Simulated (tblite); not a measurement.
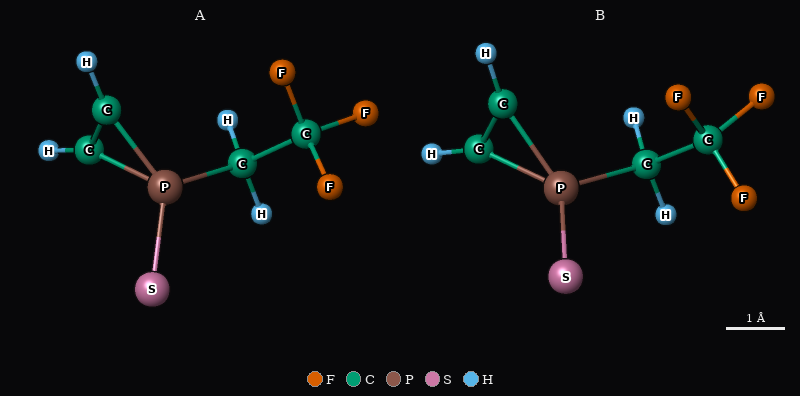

Two geometries of C₄H₄F₃PS, drawn at one scale. One is the start of a relaxation, the other its converged end. Style: ball-and-stick. Shown face on.

The calculation used tblite 0.8.0, GFN2-xTB geometry optimisation, gas phase. 

Question: Which of the two is the end point?

Answer: Structure B is the relaxed one. An F atom moves most after the best rigid fit: 0.55 Å. By element the largest moves are F 0.55 Å, S 0.48 Å, H 0.31 Å, C 0.20 Å, P 0.13 Å. Some distances before and after: C–P 1.703 → 1.803 Å, C–P 1.776 → 1.863 Å, C–P 1.726 → 1.809 Å, C–C 1.313 → 1.337 Å. Among the angles between lasting bonds that change: S–P–C 116.3° → 128.1°, C–P–C 100.8° → 107.1°, H–C–H 107.1° → 110.6°. After 107 geometry steps the energy has fallen by 12.8 kcal/mol.

Time and hardware: the GFN2-xTB geometry optimisation behind this (13 atoms in its input) took 0.74 s (wall time) on one thread of Arm Neoverse V1, with a peak memory of 0.18 GiB. The host was shared with other jobs.
